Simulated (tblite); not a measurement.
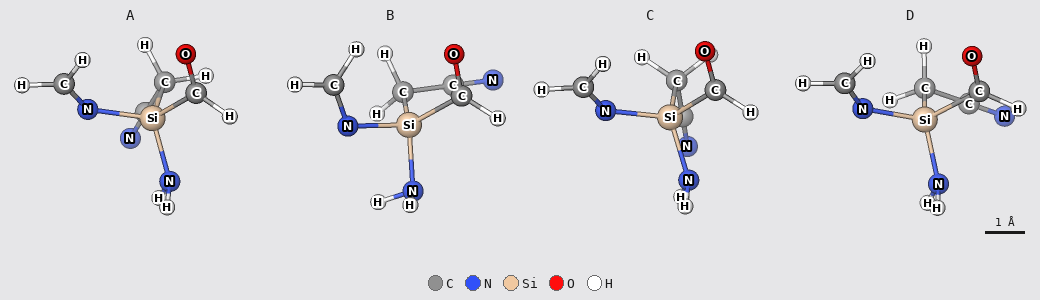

4 geometries from one relaxation of C₄H₇N₃OSi, in shuffled order. A ball-and-stick model, seen from a free direction.

Method: GFN2-xTB geometry optimisation, gas phase in tblite. 

Put them in the order of the run, from the start to the converged end.

B, D, C, A. They are steps 0, 123, 222, 267, at +0.827 eV, +0.031 eV, +0.016 eV relative to the last. The energy falls by 0.827 eV in 267 geometry steps. The largest move after the best rigid fit is that of an N atom, 3.14 Å. Largest moves by element: N 3.14 Å, H 2.18 Å, C 1.47 Å, O 0.56 Å, Si 0.20 Å. Some distances before and after: C–Si 1.861 → 1.917 Å, C–N 1.306 → 1.251 Å, C–C 1.465 → 1.426 Å, H–N 1.030 → 1.008 Å. Bond angles that change, for instance: N–Si–N 94.3° → 114.2°, C–N–Si 116.7° → 133.7°, Si–N–H 105.4° → 120.5°. Among other motions, groups turn about C–Si by about 115°, N–Si by about 25°.

Time and hardware: the GFN2-xTB geometry optimisation behind this (16 atoms in its input) took 3.6 s of wall time on one thread of Arm Neoverse N1, with a peak memory of 0.18 GiB. The host was shared, so the time is rough.
